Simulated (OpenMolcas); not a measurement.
# Single-point calculation, with input and output: C2H5F3V (part 1 of 3)

C2H5F3V, multiplicity 2, SMILES C[CH2][V]([F])([F])[F], computed with HF/ANO-RCC-MB, ROHF, DKH2 (OpenMolcas 26.06).

The geometry comes from this level: GFN2-xTB.

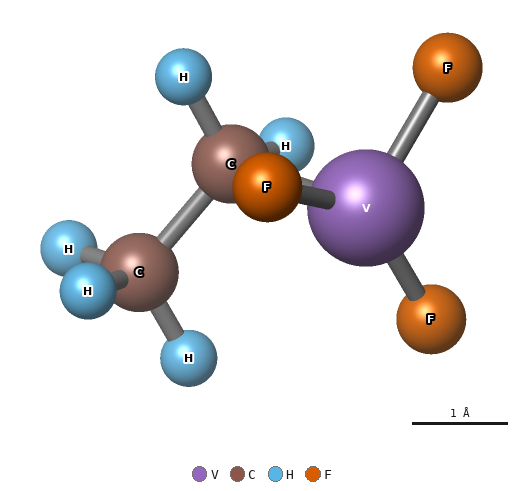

**Figure 1.** The structure (ball-and-stick view, seen at a tilt). Sticks mark near contacts. Bond lengths as drawn: C–C 1.51 Å, C–H 1.09 to 1.10 Å, C–V 2.12 Å and F–V 1.60 to 1.73 Å.

**The input**
```
>>> EXPORT MOLCAS_PRINT=2

&gateway
  coord
  11
  bohr
  V     -0.39251501    -0.48412894    -3.09098723
  C     -0.51290946    -0.76439422     0.90026553
  C      0.95941395     1.37178999     2.08330967
  H      0.29232173    -2.61262196     1.37460568
  H     -2.51662387    -0.70226002     1.42145199
  H      0.86402058     1.23894224     4.14046553
  H      2.94789717     1.27669897     1.53358834
  H      0.16674943     3.19756778     1.52988448
  F      2.57688724    -1.07391246    -3.25303124
  F     -2.33791247     1.83949720    -3.20335034
  F     -2.04732928    -3.28717859    -3.43618350
  basis = ANO-RCC-MB
  group = NoSym

&seward

&scf
  uhf
  spin = 2
  prorbitals = 1 1

&rasscf
  fileorb = $Project.UnaOrb
  spin = 2
  nactel = 1 0 0
  inactive = 33
  ras2 = 1
  outorbitals = Canonical
  orblisting = Nothing
```

Run as:
```bash
export MOLCAS_MEM=1860
pymolcas step1.input > step1.log
```

**Log**
```
--- Start Module: gateway ---

                                              &GATEWAY

                       available to each process: 1.9 GB of memory, 1 thread

++    Symmetry information:
      ---------------------

                    Character Table for C1

                             E
                    a        1  x, y, xy, Rz, z, xz, Ry, yz, Rx, I
--

++    Basis set information:
      ----------------------

      Basis set label: V.ANO-RCC...4S3P1D.

      Electronic valence basis set:
      ------------------
      Associated Effective Charge  23.000000 au
      Associated Actual Charge     23.000000 au
      Nuclear Model: Point charge

      Shell  nPrim  nBasis  Cartesian Spherical Contaminant
         s      21       4        X
         p      15       3        X
         d      10       1                 X

      Basis set label: C.ANO-RCC...2S1P.

      Electronic valence basis set:
      ------------------
      Associated Effective Charge   6.000000 au
      Associated Actual Charge      6.000000 au
      Nuclear Model: Point charge

      Shell  nPrim  nBasis  Cartesian Spherical Contaminant
         s      14       2        X
         p       9       1        X

      Basis set label: H.ANO-RCC...1S.

      Electronic valence basis set:
      ------------------
      Associated Effective Charge   1.000000 au
      Associated Actual Charge      1.000000 au
      Nuclear Model: Point charge

      Shell  nPrim  nBasis  Cartesian Spherical Contaminant
         s       8       1        X

      Basis set label: F.ANO-RCC...2S1P.

      Electronic valence basis set:
      ------------------
      Associated Effective Charge   9.000000 au
      Associated Actual Charge      9.000000 au
      Nuclear Model: Point charge

      Shell  nPrim  nBasis  Cartesian Spherical Contaminant
         s      14       2        X
         p       9       1        X
--

++    Molecular structure info:
      -------------------------

                    ************************************************
                    **** Cartesian Coordinates / bohr, angstrom ****
                    ************************************************

     Center  Label                x              y              z                     x              y              z
        1      V1              -0.392515      -0.484129      -3.090987             -0.207710      -0.256190      -1.635680
        2      C2              -0.512909      -0.764394       0.900266             -0.271420      -0.404500       0.476400
        3      C3               0.959414       1.371790       2.083310              0.507700       0.725920       1.102440
        4      H4               0.292322      -2.612622       1.374606              0.154690      -1.382540       0.727410
        5      H5              -2.516624      -0.702260       1.421452             -1.331740      -0.371620       0.752200
        6      H6               0.864021       1.238942       4.140466              0.457220       0.655620       2.191040
        7      H7               2.947897       1.276699       1.533588              1.559960       0.675600       0.811540
        8      H8               0.166749       3.197568       1.529884              0.088240       1.692080       0.809580
        9      F9               2.576887      -1.073912      -3.253031              1.363630      -0.568290      -1.721430
       10      F10             -2.337912       1.839497      -3.203350             -1.237170       0.973420      -1.695140
       11      F11             -2.047329      -3.287179      -3.436183             -1.083400      -1.739500      -1.818350

                    ***************************************
                    *    InterNuclear Distances / bohr    *
                    ***************************************

               1 V1            2 C2            3 C3            4 H4            5 H5            6 H6
    1 V1       0.000000
    2 C2       4.002892        0.000000
    3 C3       5.660874        2.851423        0.000000
    4 H4       4.994097        2.071073        4.101562        0.000000
    5 H5       4.992147        2.071320        4.101534        3.397330        0.000000
    6 H6       7.539348        4.050702        2.063647        4.776125        4.752900        0.000000
    7 H7       5.970391        4.067474        2.065261        4.712130        5.812903        3.337630
    8 H8       5.934654        4.068845        2.065929        5.813621        4.735072        3.337294
    9 F9       3.031741        5.185800        6.088860        5.385340        6.923350        7.933915
   10 F10      3.032562        5.191392        6.248191        6.906314        5.280271        8.033970
   11 F11      3.273325        5.246301        7.823765        5.391909        5.522560        9.293403

               7 H7            8 H8            9 F9           10 F10          11 F11
    7 H7       0.000000
    8 H8       3.380020        0.000000
    9 F9       5.345535        6.850591        0.000000
   10 F10      7.120050        5.524599        5.713640        0.000000
   11 F11      8.395231        8.462618        5.129861        5.140180        0.000000

                    *******************************************
                    *    InterNuclear Distances / angstrom    *
                    *******************************************

               1 V1            2 C2            3 C3            4 H4            5 H5            6 H6
    1 V1       0.000000
    2 C2       2.118239        0.000000
    3 C3       2.995606        1.508908        0.000000
    4 H4       2.642762        1.095964        2.170453        0.000000
    5 H5       2.641730        1.096095        2.170438        1.797790        0.000000
    6 H6       3.989651        2.143539        1.092035        2.527416        2.515126        0.000000
    7 H7       3.159395        2.152414        1.092889        2.493552        3.076056        1.766198
    8 H8       3.140484        2.153140        1.093242        3.076436        2.505692        1.766020
    9 F9       1.604328        2.744207        3.222086        2.849799        3.663679        4.198447
   10 F10      1.604763        2.747166        3.306400        3.654664        2.794199        4.251394
   11 F11      1.732169        2.776223        4.140158        2.853276        2.922413        4.917857

               7 H7            8 H8            9 F9           10 F10          11 F11
    7 H7       0.000000
    8 H8       1.788629        0.000000
    9 F9       2.828736        3.625176        0.000000
   10 F10      3.767768        2.923492        3.023528        0.000000
   11 F11      4.442565        4.478225        2.714605        2.720066        0.000000

                    **************************************
                    *    Valence Bond Angles / degree    *
                    **************************************
                          Atom centers                 Phi
                      3 C3       2 C2       4 H4       111.89
                      3 C3       2 C2       5 H5       111.88
                      4 H4       2 C2       5 H5       110.20
                      2 C2       3 C3       6 H6       109.97
                      2 C2       3 C3       7 H7       110.62
                      2 C2       3 C3       8 H8       110.66
                      6 H6       3 C3       7 H7       107.87
                      6 H6       3 C3       8 H8       107.83
                      7 H7       3 C3       8 H8       109.80

           ***************************************************************
           *              Valence Dihedral Angles / degree               *
           ***************************************************************
                    Atom centers                       Phi1     Phi2     Theta
           4 H4       2 C2       3 C3       6 H6        111.89   109.97   -63.06
           4 H4       2 C2       3 C3       7 H7        111.89   110.62    55.99
           4 H4       2 C2       3 C3       8 H8        111.89   110.66   177.91
           5 H5       2 C2       3 C3       6 H6        111.88   109.97    61.15
           5 H5       2 C2       3 C3       7 H7        111.88   110.62  -179.80
           5 H5       2 C2       3 C3       8 H8        111.88   110.66   -57.87
--

            Nuclear Potential Energy            437.26112587 au

--- Stop Module: gateway /rc=_RC_ALL_IS_WELL_ ---

--- Start Module: seward ---

                                              &SEWARD

                       available to each process: 1.9 GB of memory, 1 thread

               SEWARD will generate:
                  Multipole Moment integrals up to order  2
                  Kinetic Energy integrals
                  Nuclear Attraction integrals (point charge)
                  One-Electron Hamiltonian integrals
                  Velocity integrals
                  Relativistic Douglas-Kroll-Hess integrals:
                    - Parametrization         : EXP
                    - DKH order of Hamiltonian: 2
                    - DKH order of Properties : 0
                         - multipole moment operators
                         - electric potential operators
                         - contact operators
                  Orbital angular momentum around ( -0.3448  -0.4589  -2.1867 )
                  Velocity quadrupole around ( -0.3448  -0.4589  -2.1867 )
                  Atomic mean-field integrals
                  Two-Electron Repulsion integrals

                   Integrals are discarded if absolute value <: 1.00E-14
                   Integral cutoff threshold is set to       <: 1.00E-16

            Nuclear Potential Energy            437.26112587 au

      Basis set specifications :
      Symmetry species         a
      Basis functions           48

--- Stop Module: seward /rc=_RC_ALL_IS_WELL_ ---
--- Module seward spent 8 seconds ---

--- Start Module: scf ---

                                                &SCF

                       available to each process: 1.9 GB of memory, 1 thread

++    Input section:
      --------------

      Header of the integral files:

      Cartesian coordinates in angstrom:
      -----------------------------------------------------
      No.  Label        X            Y            Z
      -----------------------------------------------------
       1   V1        -0.20771000  -0.25619000  -1.63568000
       2   C2        -0.27142000  -0.40450000   0.47640000
       3   C3         0.50770000   0.72592000   1.10244000
       4   H4         0.15469000  -1.38254000   0.72741000
       5   H5        -1.33174000  -0.37162000   0.75220000
       6   H6         0.45722000   0.65562000   2.19104000
       7   H7         1.55996000   0.67560000   0.81154000
       8   H8         0.08824000   1.69208000   0.80958000
       9   F9         1.36363000  -0.56829000  -1.72143000
      10   F10       -1.23717000   0.97342000  -1.69514000
      11   F11       -1.08340000  -1.73950000  -1.81835000
      -----------------------------------------------------
      Nuclear repulsion energy =  437.26112587
--

++    Orbital specifications:
      -----------------------

      Symmetry species               1
                                     a
      Frozen orbitals                0
      Occupied orbitals alpha       34
      Occupied orbitals beta        33
      Secondary orbitals alpha      14
      Secondary orbitals beta       15
      Deleted orbitals               0
      Total number of orbitals      48
      Number of basis functions     48
--

      Molecular charge                           0.000

++    Optimization specifications:
      ----------------------------

      SCF Algorithm: Conventional USCF
      D(i)-D(i-1) density differences are used
      Number of density matrices in core                 5
      Maximum number of NDDO SCF iterations            400
      Maximum number of HF SCF iterations              400
      Threshold for SCF energy change             1.00E-09
      Threshold for density matrix                1.00E-04
      Threshold for Fock matrix                   1.50E-04
      Threshold for linear dependence             1.00E-09
      Threshold at which DIIS is turned on        1.50E-01
      Maximum depth in the DIIS procedure                5
      Maximum depth in the BFGS Hessian update          30
      Threshold at which QNR/C2DIIS is turned on  7.50E-02
      Threshold for Norm(delta) (QNR/C2DIIS)      1.00E-03
      All orbitals punched on: UHFORB
--

      Input vectors read from INPORB
      Orbital file label: *Guess orbitals

++ Convergence information
                               UHF SCF        iterations: Energy and convergence statistics

Iter     Tot. SCF        One-elec.       Two-elec.     Energy      Max Dij or  Max Fij      DNorm      TNorm      AccCon     Time
         Energy          Energy          Energy        Change      Delta Norm                                                in Sec.

 The total and one-electron energies are shifted by a value of      1000. a.u.
```

Timing: the OpenMolcas run behind this (11 atoms in its input) took 11 s (wall time) on one thread of Intel Xeon Platinum 8581C (Emerald Rapids). The host was shared with other jobs.
